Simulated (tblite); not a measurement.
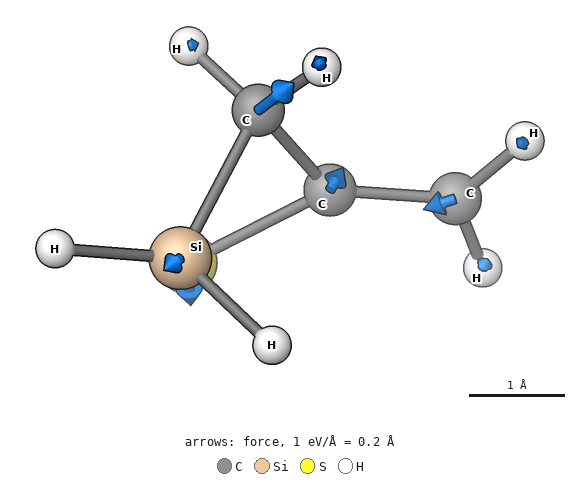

Starting geometry of C₃H₆SSi with the computed forces as blue arrows. The picture is a ball-and-stick view, seen at a tilt.

The calculation used tblite, GFN2-xTB geometry optimisation, gas phase. 

> What follows when this structure is relaxed?

It isn't relaxed: the largest force vector, on a C atom, is 3.57 eV/Å. The final displacements have little in common with the starting forces (cosine between the two patterns 0.17). The energy falls by 108.5 kJ/mol in 64 geometry steps. The largest move after the best rigid fit is that of the S atom, 1.29 Å. By element the largest moves are S 1.29 Å, H 1.26 Å, C 0.51 Å, Si 0.24 Å. Among the contacts that change: S–Si 2.117 → 2.166 Å, C–Si 1.856 → 1.905 Å, C–C 1.476 → 1.507 Å, C–C 1.345 → 1.319 Å. Bond angles that change, for instance: C–C–S 91.1° → 105.6°, C–C–S 137.6° → 125.3°, H–C–H 115.5° → 107.0°. Among other motions, torsion angles change about C–C by about 50°, C–S by about 45°, C–Si by about 45°. Cost: 0.54 s on 1 thread of Arm Neoverse N1 (shared host).
